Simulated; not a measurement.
A series of calculations on CH$_{5}$NSSi

Part 1: Relaxation

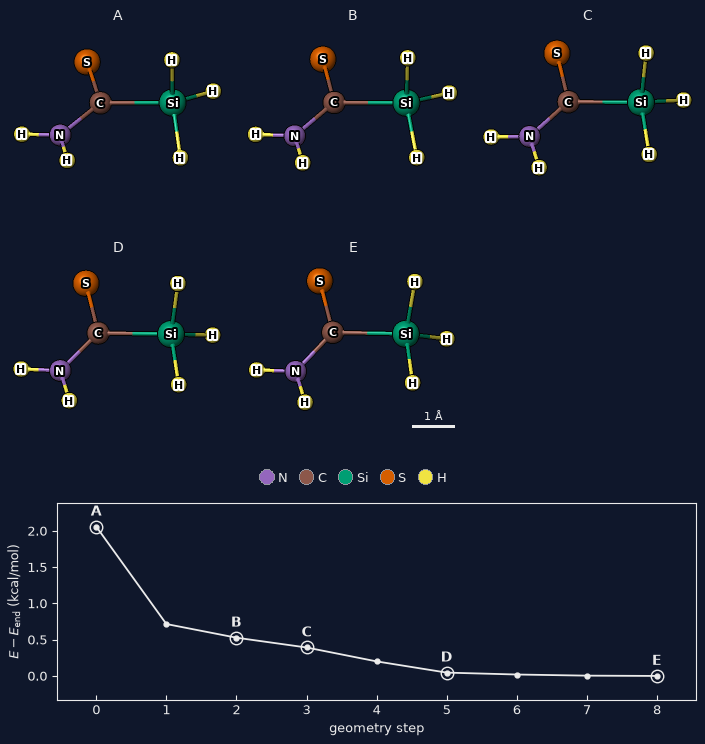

Frames of a relaxation of CH5NSSi, marked on the history of the run. The picture is a ball-and-stick view, seen from a free direction.

The run was meant to prepare an end point of a later path (torsion) calculation, from a guessed geometry; whether the relaxed structure still is that end point isn't judged here.

These are results of RKS PBE0/def2-SVP, not measurements. (no spin polarisation; force threshold 0.015 eV/Å; at most 40 steps)

What happens along the run?

Answer. The S atom moves most after the best rigid fit: 0.44 Å. By element the largest moves are S 0.44 Å, H 0.41 Å, N 0.14 Å, C 0.11 Å, Si 0.05 Å. Among the contacts that change: H–Si 1.468 → 1.503 Å, H–Si 1.454 → 1.488 Å, H–N 1.010 → 1.016 Å, C–S 1.644 → 1.650 Å. Bond angles that change, for instance: Si–C–S 119.9° → 115.8°, N–C–S 120.1° → 124.2°, C–Si–H 106.5° → 110.6°. Among other motions, groups turn about C–Si by about 30°. The energy falls by 2.06 kcal/mol in 8 geometry steps. The largest force component goes from 0.7 to 0.0094 eV/Å. The run took 35 s on 1 thread of Arm Neoverse V2, on a shared host, peak memory 0.17 GiB. From step 0 to 2: an H atom moves most (0.08 Å), energy −1.53 kcal/mol. From step 2 to 3: the S atom moves most (0.20 Å), energy −0.13 kcal/mol. From step 3 to 5: the S atom moves most (0.09 Å), energy −0.35 kcal/mol. From step 5 to 8: the S atom moves most (0.10 Å), energy −0.05 kcal/mol.

```json
{"step": "0", "E − E(0), kcal/mol": "0.00", "largest force component, eV/Å": "0.6996"}
{"step": "1", "E − E(0), kcal/mol": "-1.34", "largest force component, eV/Å": "0.2097"}
{"step": "2", "E − E(0), kcal/mol": "-1.53", "largest force component, eV/Å": "0.0932"}
{"step": "3", "E − E(0), kcal/mol": "-1.67", "largest force component, eV/Å": "0.2932"}
{"step": "4", "E − E(0), kcal/mol": "-1.86", "largest force component, eV/Å": "0.1748"}
{"step": "5", "E − E(0), kcal/mol": "-2.01", "largest force component, eV/Å": "0.0318"}
{"step": "6", "E − E(0), kcal/mol": "-2.04", "largest force component, eV/Å": "0.1248"}
{"step": "7", "E − E(0), kcal/mol": "-2.05", "largest force component, eV/Å": "0.0341"}
{"step": "8", "E − E(0), kcal/mol": "-2.06", "largest force component, eV/Å": "0.0094"}
```

Part 2: Relaxation

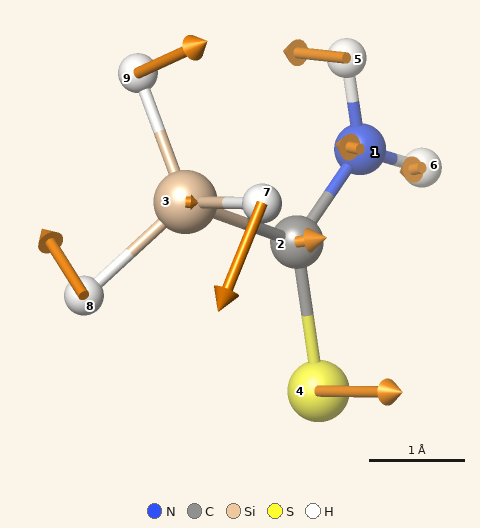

A relaxation of CH5NSSi. The starting structure is drawn; orange arrows show the displacements, magnified 3 times. The two geometries are superimposed by the best rigid fit.

The picture is a ball-and-stick view, seen from a free direction.

The run was meant to prepare an end point of a later path (torsion) calculation, from a guessed geometry; whether the relaxed structure still is that end point isn't judged here.

Level of theory: RKS PBE0/def2-SVP.

The input:
```yaml
crystal:
  periodic: [false, false, false]
  atoms:
    - { symbol: "N", position_ang: [-0.10165, 1.4041, -0.59415] }
    - { symbol: C, position_ang: [-0.04093, 0.07065, -0.69765] }
    - { symbol: Si, position_ang: [-0.0754, -0.75078, -2.41536] }
    - { symbol: S, position_ang: [0.01447, -0.86105, 0.65629] }
    - { symbol: H, position_ang: [-0.14207, 1.96628, -1.43223] }
    - { symbol: H, position_ang: [-0.11758, 1.86536, 0.2998] }
    - { symbol: H, position_ang: [-1.48095, -0.97112, -2.75089] }
    - { symbol: H, position_ang: [0.68416, -1.989, -2.34499] }
    - { symbol: H, position_ang: [0.51853, 0.21212, -3.35091] }
basis:
  gaussian: { orbitals: def2-SVP }
hamiltonian:
  xc: pbe0
relax:
  f_tol: 0.015
  max_steps: 40
```

Command:
```bash
dft run input.yaml --threads 1 --pin off --max-ram 2048MiB --backend cpu --events-out ev --progress --plain --runs-dir out
```

Q: What happened in the run?

A: The largest move after the best rigid fit is that of S4, 0.45 Å. Largest moves by element: S 0.45 Å, H 0.42 Å, N 0.14 Å, C 0.12 Å, Si 0.05 Å. Among the contacts that change: Si3–H9 1.468 → 1.503 Å, Si3–H8 1.454 → 1.488 Å, Si3–H7 1.462 → 1.488 Å, N1–H6 1.006 → 1.016 Å. Among the angles between lasting bonds that change: Si3–C2–S4 119.9° → 115.8°, C2–Si3–H9 106.5° → 110.6°, N1–C2–S4 120.1° → 124.2°. Among other motions, groups turn about C2–Si3 by about 30°. Over 9 accepted moves (10 points after the start) the energy falls by 2.31 kcal/mol. The largest force component goes from 1.1 to 0.004 eV/Å. The line search rejected the trial step at point 5 of the run, counted from 0. The forces were under the threshold at step 7 (counted from 0), but the run went on from there. The run took 40 s on 1 thread of Arm Neoverse V2 (shared host), peak memory 0.17 GiB.

Part 3: Path

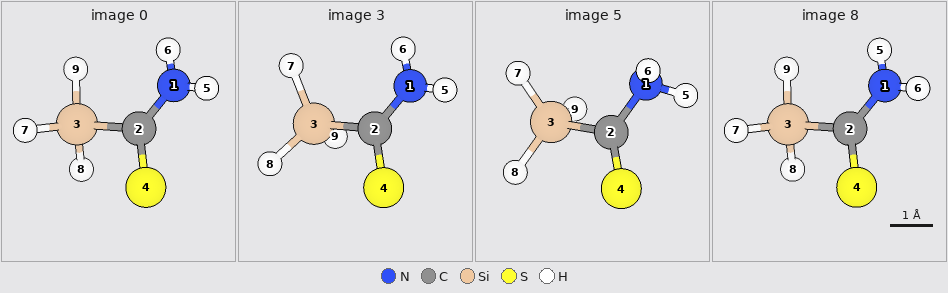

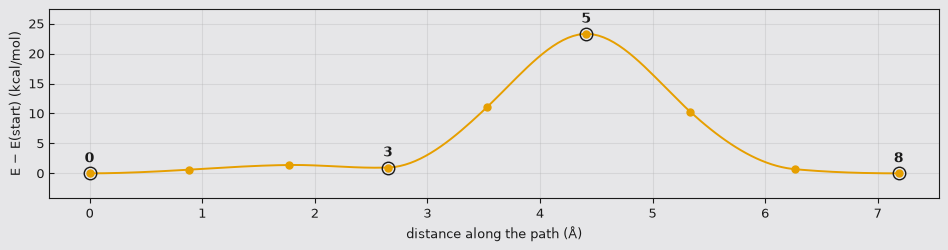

A nudged-elastic-band calculation for CH5NSSi. Images are numbered from 0 (start) to 8 (end). The picture is a ball-and-stick view, seen at a tilt.

These are results of RKS PBE0/def2-SVP, not measurements. Run with 7 movable images; climbing image; force threshold 0.05 eV/Å; iteration limit 39; starting path through a guess of the saddle point.

### Read off the barrier and say what moves.

The path has more than one stage, and so few images may leave a stage unresolved. No bond forms or breaks between the ends. Among the angles between lasting bonds that change up to the highest image: H5–N1–H6 118.8° → 104.0°, C2–N1–H6 122.1° → 108.4°. The two ends have the same energy, and the highest point, image 5, lies 23.3 kcal/mol above the start. The band converged in 14 iterations. The largest component of the band force went from 23 to 0.044 eV/Å. The climbing image converged on the top of the path. Its vibrational analysis gives one imaginary mode (572i cm⁻¹), as a transition state must have.

The run took 5.2 min on 1 thread of Arm Neoverse V2, on a shared host, peak memory 0.17 GiB.
